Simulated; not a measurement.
# Hf (model cell, started as body-centred cubic): following an unstable mode

Aim: this structure of Hf (model cell, started as body-centred cubic) is to be tested for unstable modes, and one is followed downhill.

Method: DFT PBE, scalar-relativistic, plane waves, PAW; PAW set soft_1.

This is not the structure that Hf takes at ambient pressure and room temperature (hexagonal, No. 194); it is a model or a phase of other conditions.

### 1. The starting structure

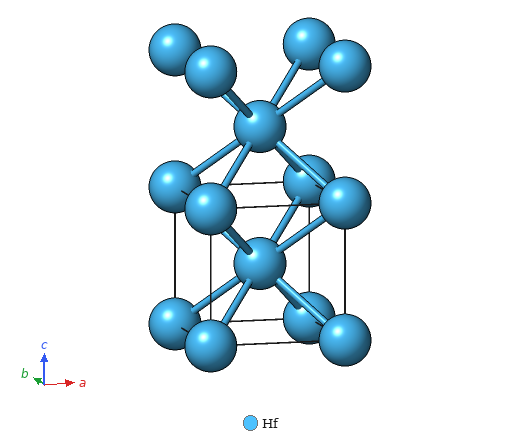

The cell as given, slightly off an axis (hafnium blue). 1×1×2 cells are drawn. This picture shows the conventional cell, with its axes. Some periodic images of atoms are drawn too.

### 2. Response at finite wavevector

The cell comes from relaxations at this level that are not shown. Stability and thermal properties need the whole zone. Linear response on a 4×4×4 q mesh gives force constants as far as a supercell of that size would.

input.yaml reads:

```yaml
crystal:
  lattice:
    - [-1.772003176, 1.772003176, 1.772003176]
    - [1.772003176, -1.772003176, 1.772003176]
    - [1.772003176, 1.772003176, -1.772003176]
  atoms:
    - { symbol: Hf, position: [0.0, 0.0, 0.0] }
kpoints:
  mp_grid: { grid: [16, 16, 16] }
hamiltonian:
  xc: pbe
  pseudopotentials: { kind: paw, paw: { folder: soft_1 } }
scf:
  occupations: { method: methfessel_paxton, width: 0.2 }
output:
  eigenvalues: true
phonons:
  method: dfpt
  qmesh: [4, 4, 4]
  temperatures: { t_max: 1000, t_step: 50 }
  qpath:
    path:
      - [[0.0, 0.0, 0.0], [0.5, -0.5, 0.5], [0.0, 0.0, 0.5], [0.0, 0.0, 0.0], [0.25, 0.25, 0.25], [0.5, -0.5, 0.5]]
      - [[0.25, 0.25, 0.25], [0.0, 0.0, 0.5]]
    npoints: 10
```

Command:

```sh
$ dft run input.yaml --threads 4 --pin off --max-ram 16384MiB --backend cpu --events-out ev --progress --plain --runs-dir out
```

Numbers of over 12 decimals in the logs are rounded to 6 here.

What it wrote:

```text
Engine: dft, aarch64-unknown-linux-gnu
Pseudopotentials: kind: paw
Pseudopotential: Hf, paw, valence charge 26, recommended cutoff 420 eV (normal), soft_1/Hf.paw
Functional definition: PBE
  parameter kappa = 0.804
  parameter beta = 0.066725
  exchange = pbe_x(kappa = kappa, mu = beta*pi^2/3)
  correlation = pbe_c(beta = beta)
Crystal: 1 atoms, lattice volume = 22.256 Å³
Basis set: ecut = 420 eV, 429 PW (Γ), exchange–correlation on 48×48×48 points (8 copies of the dense FFT grid, shifted against one another)
Bands: 17, of which v1, the nominal top of the filled ones, is band 13 counted from 1 (12 counted from 0)
Symmetry: 48 space group operations
k-points: 145 of 4096
Non-local potential: Hf, projectors of the file, l = 0: 3, l = 1: 2, l = 2: 2, l = 3: 3
PAW form: soft (Blöchl's): semilocal exchange-correlation on the pseudo side does not see the compensation charge
PAW one-centre angular grid: Hf, 590 points (default); XC on 64 Gauss nodes
Initial density: superposition of atomic densities (chi_scale 0.1, normalization cell)
Initial wavefunctions: pseudopotential atomic-orbital guess
Functional: x = pbe(κ = 0.804, μ = 0.219515), c = pbe(β = 0.066725)
SCF iter   1: F=—  HF=-15722.121796 eV  |F-HF|=—  |Δ(HF+E_count)|=         —  Δρ=3.07e-2  dr2=2.75e-1  ethr=3.10e-3  ⟨swp⟩=4.9  Hψ=10772  notcnv=0
preconditioner: auto → Kerker (q_TF=auto, 2.800 Å⁻¹)  [metal: Δε(μ)=0.007 eV  Ē_g=17.861 eV  σ=0.200 eV  W_gap=0.03  n_scr=12 (ndim 8)  ℏωp=38.6 eV  f_vac=0.000  D(μ)=1.79/eV (n_scr^D=18)]
SCF iter   2: F=—  HF=-15722.064102 eV  |F-HF|=—  |Δ(HF+E_count)|=   5.77e-2  S|Δr|=    0.00e0  Δρ=1.90e-2  dr2=1.05e-1  ethr=1.06e-3  ⟨swp⟩=2.8  Hψ=4856  notcnv=0
SCF iter   3: F=—  HF=-15722.044781 eV  |F-HF|=—  |Δ(HF+E_count)|=   1.93e-2  S|Δr|=    0.00e0  Δρ=8.23e-3  dr2=1.92e-2  ethr=4.05e-4  ⟨swp⟩=2.0  Hψ=4018  notcnv=0  defer=11
SCF iter   4: F=—  HF=-15722.026767 eV  |F-HF|=—  |Δ(HF+E_count)|=   1.80e-2  S|Δr|=    0.00e0  Δρ=3.07e-3  dr2=9.82e-4  ethr=7.38e-5  ⟨swp⟩=2.0  Hψ=4370  notcnv=0  defer=11
SCF iter   5: F=—  HF=-15722.027508 eV  |F-HF|=—  |Δ(HF+E_count)|=   7.40e-4  S|Δr|=    0.00e0  Δρ=6.86e-4  dr2=1.20e-4  ethr=3.78e-6  ⟨swp⟩=2.1  Hψ=3454  notcnv=0  defer=10
SCF iter   6: F=—  HF=-15722.027596 eV  |F-HF|=—  |Δ(HF+E_count)|=   8.78e-5  S|Δr|=    0.00e0  Δρ=1.25e-4  dr2=1.91e-6  ethr=4.62e-7  ⟨swp⟩=2.3  Hψ=4382  notcnv=0  defer=10
SCF iter   7: F=—  HF=-15722.027596 eV  |F-HF|=—  |Δ(HF+E_count)|=   3.05e-8  S|Δr|=    0.00e0  Δρ=2.68e-5  dr2=9.65e-8  ethr=7.35e-9  ⟨swp⟩=2.2  Hψ=4424  notcnv=0  defer=10
SCF iter   8: F=—  HF=-15722.027596 eV  |F-HF|=—  |Δ(HF+E_count)|=   2.94e-8  S|Δr|=    0.00e0  Δρ=4.35e-6  dr2=2.82e-9  ethr=3.71e-10  ⟨swp⟩=2.5  Hψ=4461  notcnv=0  defer=10
SCF iter   9: F=—  HF=-15722.027596 eV  |F-HF|=—  |Δ(HF+E_count)|=  6.69e-10  S|Δr|=    0.00e0  Δρ=7.09e-7  dr2=6.02e-11  ethr=1.08e-11  ⟨swp⟩=2.4  Hψ=4319  notcnv=0  defer=10
SCF iter  10: F=-15722.027596 eV  HF=-15722.027596 eV  |F-HF|=9.09e-12  |Δ(HF+E_count)|=  2.36e-11  S|Δr|=    0.00e0  Δρ=5.80e-8  dr2=2.77e-13  ethr=1.00e-12  ⟨swp⟩=7.1  Hψ=13034  notcnv=0
SCF 1 converged in 10 iterations: F = -15722.027596 eV  dr2 = 2.77e-13
  greatest PAW one-centre occupation: 0.998 electrons in one spin orbital (limit 2), on the Hf atom at site 0 (counted from 0), in its partial waves of l = 0
NSCF: frozen V_eff on 145 k-points
NSCF: frozen V_eff on 349 k-points
DFPT response loops at q = (0, 0, 0) (fractional): preconditioner auto → Kerker (q_TF=auto, 2.800 Å⁻¹) (partly filled bands, converged f_vac=0.000); β = 1.00, the filter's whole step (`scf.mixing.beta` (0.50) is not read by the response loops under this deck's `scf.mixing.preconditioner`; to damp them name `kerker` or `kerker_dos`, under which they read `scf.mixing.beta`, and type it under 1.00, their step now; both keys bind the ground state too); Broyden in place of MSR1
NSCF: frozen V_eff on 4352 k-points
DFPT response loops at q = (0, 0, 0.25) (fractional): mixed as the last ones told, above
NSCF: frozen V_eff on 2196 k-points
DFPT response loops at q = (0, 0, -0.5) (fractional): mixed as the last ones told, above
NSCF: frozen V_eff on 8192 k-points
DFPT response loops at q = (0, 0.25, 0.25) (fractional): mixed as the last ones told, above
NSCF: frozen V_eff on 1178 k-points
DFPT response loops at q = (0.25, 0.25, 0.25) (fractional): mixed as the last ones told, above
NSCF: frozen V_eff on 2320 k-points
DFPT response loops at q = (0.25, 0.25, -0.25) (fractional): mixed as the last ones told, above
NSCF: frozen V_eff on 4352 k-points
DFPT response loops at q = (0.25, -0.5, -0.5) (fractional): mixed as the last ones told, above
NSCF: frozen V_eff on 698 k-points
DFPT response loops at q = (-0.5, -0.5, -0.5) (fractional): mixed as the last ones told, above
SCF converged after 10 iterations
Stability not checked: this state was not tested for a lower state beside it, because cold or Methfessel-Paxton smearing, or corrected tetrahedra, fill the levels in a way that the test cannot read (fill_not_monotonic; see scf.lower_state_search)
Free energy (F): -15722.027596 eV
Harris-Foulkes:  -15722.027596 eV  (|F-HF|=9.09e-12)
Internal energy: -15722.030980 eV  (E = F + TS)
E sigma→0 (E₀):  -15722.028442 eV
Entropy (-TS):   0.003385 eV (3.385 meV/atom)
Fermi energy:    17.917527 eV
--- Per-component energies (eV) ---
  E_band       = -5.582464
  E_kinetic    = 409.578573
  E_local      = -6296.581558  (includes V_loc(G=0)·N_el)
  E_nonlocal   = 57.510585
  E_hartree    = 3068.033552
  E_xc         = -266.654345
  E_vxc        = -254.930748  (∫ρ·V_xc dr)
  E_paw        = -7696.059734  (= ΣΔE_a)
  E_vpaw       = -57.226505  (= ΣTr[D̂ρ^β])
  E_aug_tail   = 0.000077  (compensation charges beyond the density's cutoff)
  E_ewald      = -4997.858131
  E_smearing   = 0.003385  (= −TS)
  E_closure    = 0.000000  (closes the sum)
  Σ components = -15722.027596   (vs F -15722.027596, Δ=0.00e0)
--- Band table (eV; the first three rows and the last of 145) ---
  k-point 0: bands = [... 9 lower, 6.5003, 6.5311, 10.8676, 19.4444, 19.4444, 19.4444, 22.2414, 22.2414]
  k-point 1: bands = [... 9 lower, 6.4996, 6.5284, 11.0132, 19.3419, 19.4066, 19.5891, 22.0739, 22.2405]
  k-point 2: bands = [... 9 lower, 6.4977, 6.5218, 11.4346, 19.0662, 19.2434, 20.0180, 21.7655, 22.2493]
  k-point 144: bands = [... 9 lower, 6.5090, 6.5090, 15.3207, 15.3207, 24.7311, 24.7311, 24.7311, 25.1820]
--- Phonons (Γ-DFPT): 1 representative perturbation + reference (Σ response iterations 3) ---
  ASR residual: 1.026e-5 → 0.000e0 eV/Å²; symmetrization residual: 5.515e-12 eV/Å²
  ASR residual per site (eV/Å²): 1.03e-5
  Γ frequencies (cm⁻¹): 0.00 0.00 0.00
--- Phonons (arbitrary-q DFPT): 8 irreducible q on the 4×4×4 mesh ---
  q = [0.0000, 0.0000, 0.0000] (star 1, of the zone-centre solve; hermiticity 1.43e-7, symmetrization 4.73e-7): -0.00 -0.00 -0.00
  q = [0.0000, 0.0000, 0.2500] (star 12, 2 solved perturbations in 3336 linear systems a pass and spin channel, the states on 2176 of 4096 k-point pairs; hermiticity 8.57e-13, symmetrization 1.66e-12): -49.54 56.44 90.28
  q = [0.0000, 0.0000, -0.5000] (star 6, 2 solved perturbations in 1719 linear systems a pass and spin channel, the states on 1098 of 4096 k-point pairs; hermiticity 3.25e-13, symmetrization 1.63e-12): -91.32 89.53 93.35
  q = [0.0000, 0.2500, 0.2500] (star 24, 2 solved perturbations in 6272 linear systems a pass and spin channel, the states on 4096 of 4096 k-point pairs; hermiticity 3.92e-7, symmetrization 1.26e-12): -55.65 47.20 106.29
  q = [0.2500, 0.2500, 0.2500] (star 2, 1 solved perturbation on 589 of 4096 k-point pairs; hermiticity 4.54e-12, symmetrization 4.38e-12): -53.87 -53.87 -53.87
  q = [0.2500, 0.2500, -0.2500] (star 6, 2 solved perturbations in 1808 linear systems a pass and spin channel, the states on 1160 of 4096 k-point pairs; hermiticity 2.98e-13, symmetrization 9.94e-13): 70.48 91.45 91.45
  q = [0.2500, -0.5000, -0.5000] (star 12, 2 solved perturbations in 3336 linear systems a pass and spin channel, the states on 2176 of 4096 k-point pairs; hermiticity 5.89e-13, symmetrization 9.23e-13): 93.91 113.49 115.49
  q = [-0.5000, -0.5000, -0.5000] (star 1, 1 solved perturbation on 349 of 4096 k-point pairs; hermiticity 1.14e-13, symmetrization 1.19e-12): 130.04 130.04 130.04
  sum rule: each row above includes the acoustic sum rule's correction from the zone centre's row sums; it moved no ω² by more than (0.13 cm⁻¹)²
  mesh force constants: q→R imaginary residual 0.00e0; ASR residual 1.026e-5 → 0.000e0 eV/Å²; symmetrization residual 1.998e-15 eV/Å²
  interpolated dispersion: 62 rows × 3 modes
  density of states and harmonic sums: on the 24×24×24 q-mesh, interpolated from the force constants of a 4×4×4 supercell (no non-analytic term)
  largest difference from the sums on the solved wave vectors: F 2.67e-2 eV, S 3.27e-5 and C_V 6.24e-6 eV/K
  zero-point energy: 0.011945 eV/cell   skipped modes (ω ≤ 0): 297, of them read as no rigid motion or as one in doubt: 294 (7.266e-1 modes/cell left out, lowest -91.50 cm⁻¹)   left out of the sums: 2.42e-1 of the cell's modes: C_V's classical limit lies that fraction below 3 k_B per atom; for a crystal, a wire or a layer, F and S can be off by more, and a phonons.interpolated_qmesh denser along its periods is the remedy for the sampling
```

The job ended after 2.7 min (4 threads of Arm Neoverse V2, shared host; peak memory 4 GiB; 10 min of CPU time).

Numbers from this step:

```
volume per atom                                         : 22.26 Å³
gap on the k-mesh                                       : 0 eV
sum-rule residual before enforcement                    : 1.03e-5 eV/Å²
lowest frequency on the path                            : -91.56 cm⁻¹
highest frequency on the path or at a solved wavevector : 130.0 cm⁻¹
lowest mode on the q mesh (acoustic modes at Γ apart)   : -91.32 cm⁻¹
```

Frequencies (cm⁻¹) solved at each irreducible wavevector; negative means imaginary. Frequencies by wavevector, by row:

| q in reciprocal lattice units | star | mode 1 | mode 2 | mode 3 |
| --- | --- | --- | --- | --- |
| 0 0 0 | 1 | 0 | 0 | 0 |
| 0 0 0.25 | 12 | -49.5 | 56.4 | 90.3 |
| 0 0 -0.5 | 6 | -91.3 | 89.5 | 93.3 |
| 0 0.25 0.25 | 24 | -55.6 | 47.2 | 106.3 |
| 0.25 0.25 0.25 | 2 | -53.9 | -53.9 | -53.9 |
| 0.25 0.25 -0.25 | 6 | 70.5 | 91.5 | 91.5 |
| 0.25 -0.5 -0.5 | 12 | 93.9 | 113.5 | 115.5 |
| -0.5 -0.5 -0.5 | 1 | 130 | 130 | 130 |

Interpolated from a 4×4×4 q mesh. Phonon branches along the path, in cm⁻¹:

| point | branch 1 | branch 2 | branch 3 |
| --- | --- | --- | --- |
| Γ | 0 | 0 | 0 |
| H | 130 | 130 | 130 |
| N | -91 | 90 | 93 |
| Γ | 0 | 0 | 0 |
| P | -54 | -54 | -54 |
| H | 130 | 130 | 130 |
| jump to P | -54 | -54 | -54 |
| N | -91 | 90 | 93 |

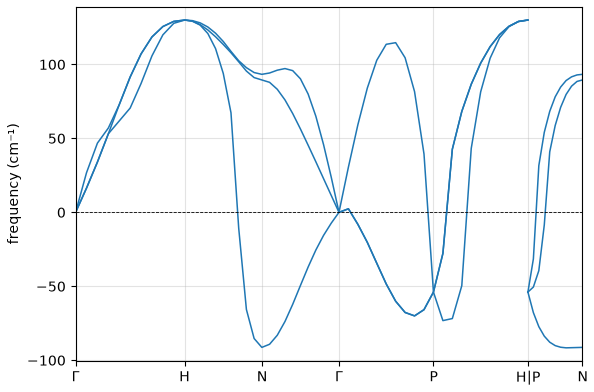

Phonon branches along the path.

Symmetry leaves 8 wavevectors to solve. The lowest mode among them, the acoustic zeros apart, lies at q = (0, 0, -0.5) and is imaginary, 91.3i cm⁻¹, so the energy falls along it.

### 3. The mode frozen in, largest atomic shift 0 Å

The mode followed lies at q = (0, 0.25, 0.25) with frequency 55.7i cm⁻¹, one of the unstable modes though not the softest. At small amplitude the distorted cell has space group no. 11 by a symmetry search on the positions. The undistorted cell that holds it gives the zero of energy on the same k mesh.

System of this step: Hf (model cell, started as body-centred cubic). Symmetry: Im-3m, No. 229, cubic system. Conventional cell: a = 3.544 Å, b = 3.544 Å, c = 3.544 Å, α = 90.00°, β = 90.00°, γ = 90.00°. Hf has 8 Hf at 3.07 Å nearest.

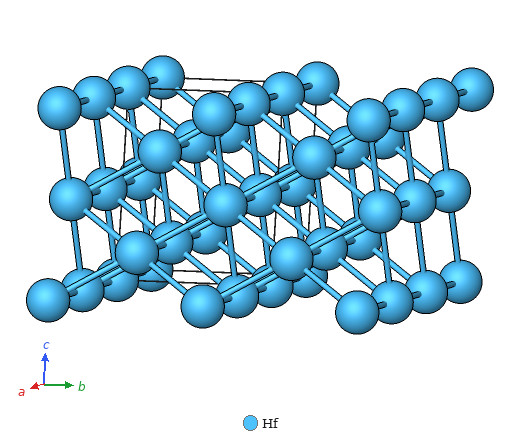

The cell of this step (hafnium blue). 3×2×1 cells are drawn. Some periodic images of atoms are drawn too.

input.yaml, the sections that differ from step 2:

```yaml
crystal:
  lattice:
    - [-1.772003176, 1.772003176, 1.772003176]
    - [0.0, -3.544006352, 3.544006352]
    - [5.316009528, 1.772003176, 1.772003176]
  atoms:
    - { symbol: Hf, position: [0.0, 0.0, 0.0] }
    - { symbol: Hf, position: [0.75, 0.5, 0.25] }
    - { symbol: Hf, position: [0.5, 0.0, 0.5] }
    - { symbol: Hf, position: [0.25, 0.5, 0.75] }
kpoints:
  mp_grid: { grid: [14, 8, 8] }
output:
  forces: true
  stress: true
  eigenvalues: true
# hamiltonian, scf: as in step 2
# phonons: removed
```

What it wrote:

```text
[...]
Crystal: 4 atoms, lattice volume = 89.025 Å³
Basis set: ecut = 420 eV, 1739 PW (Γ), exchange–correlation on 48×72×80 points (8 copies of the dense FFT grid, shifted against one another)
Bands: 63, of which v1, the nominal top of the filled ones, is band 52 counted from 1 (51 counted from 0)
Symmetry: 16 space group operations
[...]
k-points: 290 of 896
[...]
k-point 0: bands = [... 48 lower, 17.2313, 17.2313, 17.4113, 17.9022, 17.9022, 18.9987, 19.4438, 19.4439, ... 7 higher]
  k-point 1: bands = [... 48 lower, 17.1728, 17.4238, 17.4243, 17.7988, 17.9633, 18.8700, 19.3806, 19.3997, ... 7 higher]
  k-point 2: bands = [... 48 lower, 17.2500, 17.4402, 17.5575, 17.7385, 18.0868, 18.5471, 19.1935, 19.2526, ... 7 higher]
  k-point 289: bands = [... 48 lower, 16.7341, 16.7341, 17.4106, 17.4106, 18.9995, 18.9995, 19.6115, 19.6115, ... 7 higher]
[key lines of the parts left out:]
SCF converged after 8 iterations
Free energy (F): -62888.108871 eV
Fermi energy:    17.913152 eV
P = ⅓ Tr σ = 0.0686 GPa (0.686 kbar)
```

The job ended after 18 s (4 threads; peak memory 1.2 GiB).

Numbers from this step:

```yaml
pressure: 0.06860 GPa
energy_from_the_undistorted_cell: 0 meV/atom
```

The run ends at a pressure of 0.07 GPa.

### 4. The mode frozen in, largest atomic shift 0.22 Å

The atoms are moved along the unstable eigenvector, the largest shift by 0.22 Å, with the cell fixed.

input.yaml, the sections that differ from step 3:

```yaml
crystal:
  lattice:
    - [-1.772003176, 1.772003176, 1.772003176]
    - [0.0, -3.544006352, 3.544006352]
    - [5.316009528, 1.772003176, 1.772003176]
  atoms:
    - { symbol: Hf, position: [0.0626311607, 0.0, -0.013381837] }
    - { symbol: Hf, position: [0.6873688393, 0.5, 0.263381837] }
    - { symbol: Hf, position: [0.4373688393, 0.0, 0.513381837] }
    - { symbol: Hf, position: [0.3126311607, 0.5, 0.736618163] }
# kpoints, hamiltonian, scf, output: as in step 3
```

What it wrote:

```text
[...]
Crystal: 4 atoms, lattice volume = 89.025 Å³
Basis set: ecut = 420 eV, 1739 PW (Γ), exchange–correlation on 48×72×80 points (8 copies of the dense FFT grid, shifted against one another)
Bands: 63, of which v1, the nominal top of the filled ones, is band 52 counted from 1 (51 counted from 0)
Symmetry: 4 space group operations
[...]
k-points: 290 of 896
[...]
k-point 0: bands = [... 48 lower, 17.2040, 17.2222, 17.6582, 17.7240, 18.0713, 19.0135, 19.1705, 19.7115, ... 7 higher]
  k-point 1: bands = [... 48 lower, 17.1623, 17.3974, 17.6064, 17.8255, 17.9981, 18.8840, 19.1035, 19.6400, ... 7 higher]
  k-point 2: bands = [... 48 lower, 17.2450, 17.5800, 17.6493, 17.7024, 18.0847, 18.5612, 18.9422, 19.4276, ... 7 higher]
  k-point 289: bands = [... 48 lower, 16.6048, 16.6048, 17.5066, 17.5066, 18.5562, 18.5562, 19.7113, 19.7113, ... 7 higher]
[key lines of the parts left out:]
SCF converged after 10 iterations
Free energy (F): -62888.226024 eV
Fermi energy:    17.967974 eV
P = ⅓ Tr σ = 1.0730 GPa (10.730 kbar)
```

Wall time 22 s (4 threads); peak memory 1.2 GiB; 87 s of CPU time.

This step gave:

- pressure: 1.073 GPa
- energy from the undistorted cell: -29.25 meV/atom

The energy, extrapolated to zero smearing, is -29.25 meV/atom against the undistorted cell.

The run ends at a pressure of 1.07 GPa, with forces up to 0.47 eV/Å.

### 5. Energy along the mode, all amplitudes (two of the runs are shown above)

An imaginary frequency means negative curvature, so the energy should fall and then rise again as anharmonic terms take over.

Numbers from this step:

```
depth at the lowest point sampled  : 29.25 meV/atom
largest atomic shift at that point : 0.22 Å
```

Energy from the parent against largest atomic shift:

| largest atomic shift (Å) | energy from the parent (meV/atom) |
| --- | --- |
| 0.000 | 0 |
| 0.040 | -1.70 |
| 0.080 | -6.37 |
| 0.140 | -17.1 |
| 0.220 | -29.2 |
| 0.320 | -12.4 |
| 0.450 | 88.9 |

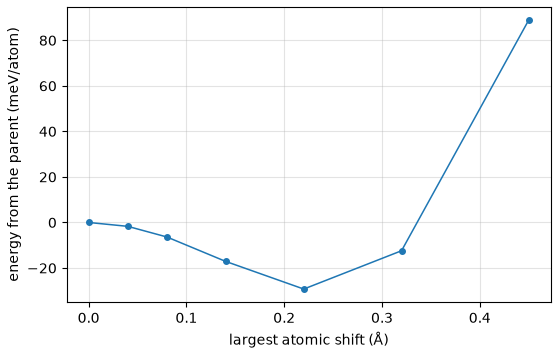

Energy from the parent, plotted against largest atomic shift.

Displacement at unit largest shift by atom:

| atom | x (Å) | y (Å) | z (Å) | size |
| --- | --- | --- | --- | --- |
| Hf1 | -0.83 | 0.40 | 0.40 | 1.00 |
| Hf2 | 0.83 | -0.40 | -0.40 | 1.00 |
| Hf3 | 0.83 | -0.40 | -0.40 | 1.00 |
| Hf4 | -0.83 | 0.40 | 0.40 | 1.00 |

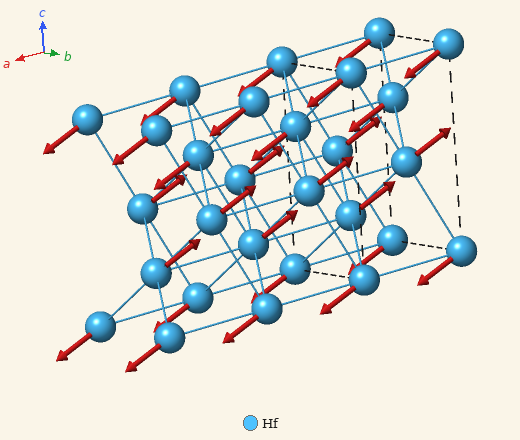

Displacement at unit largest shift as arrows, the longest 1.00 Å. 3×1×1 cells are drawn. Some periodic images of atoms are drawn too.

The lowest of the steps tried is at 0.22 Å, 29.2 meV/atom below the parent; the bottom of the well need not coincide with a step.

[end of part 1 of 3]

[Logs are printed without paths, hosts, clocks, repeated set-up lines and the standing remarks that a program may print on its own settings, such as how far it seeks lower states.]

[Hosts, paths, dates, database ids (printed as entryN), source tags and the programs' standing remarks are cut or masked in the printed files.]
